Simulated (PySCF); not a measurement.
```tsv
atom	x (Å)	y (Å)	z (Å)
C	2.7265	-0.5396	-0.0355
C	1.5065	-0.4618	-0.5681
C	0.2669	-0.0591	0.1643
C	-0.7740	-1.1929	0.2255
O	-2.0174	-0.6688	0.6367
Si	-2.1820	0.9643	0.2625
C	-0.4499	1.1569	-0.4610
H	3.5920	-0.8427	-0.6304
H	2.9045	-0.3000	1.0180
H	1.3689	-0.7080	-1.6302
H	0.5366	0.1955	1.2049
H	-0.4576	-1.9765	0.9322
H	-0.8691	-1.6663	-0.7722
H	-3.2913	1.2024	-0.7081
H	-2.4464	1.7626	1.4962
H	0.0695	2.1013	-0.2442
H	-0.4972	1.0505	-1.5593
```

Geometry: PBE0-D3(BJ)/def2-SVP.

Theory: PBE0/pcSseg-1, SCF density, gas phase, non-relativistic in PySCF.

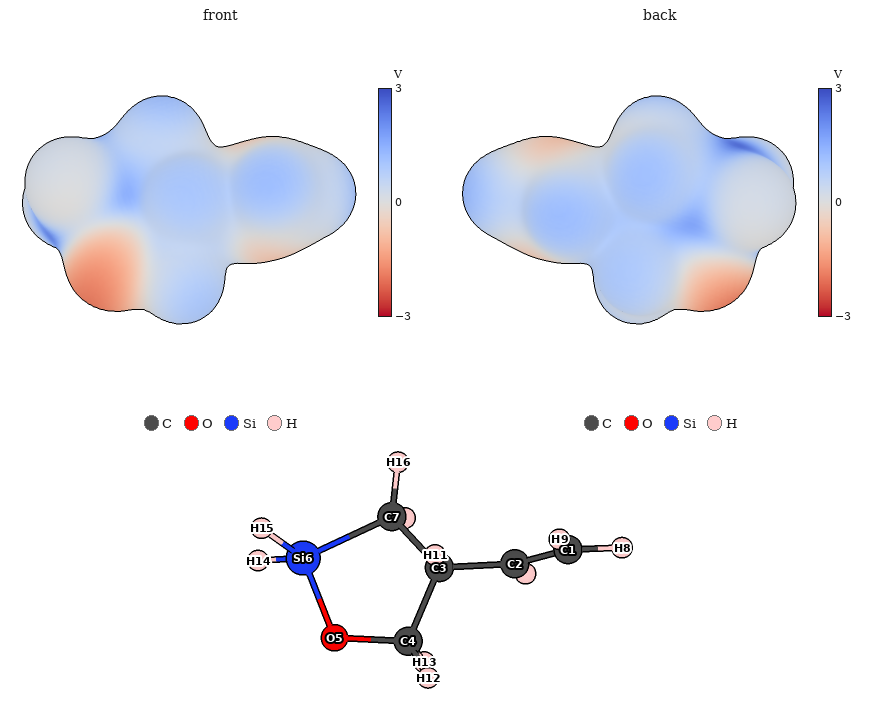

C₅H₁₀OSi. The molecular electrostatic potential painted on the density surface at 0.004 e/bohr³, seen from the front and from behind; the colour scale runs from red (negative) to blue (positive). The bare structure is drawn below in the same view.

Describe the electrostatic potential map.

The most negative region (about −1.8 V) lies over O5, the most positive (about +2.1 V) over Si6. O5 is a likely acceptor of a hydrogen bond.

How polar is the molecule by this calculation?

Its dipole moment is 1.70 D.

Cost: the PBE0/pcSseg-1 NMR shielding run behind this (17 atoms in its input) took 28 s on one thread of Arm Neoverse V2, with a peak memory of 0.99 GiB. The host was shared with other jobs.
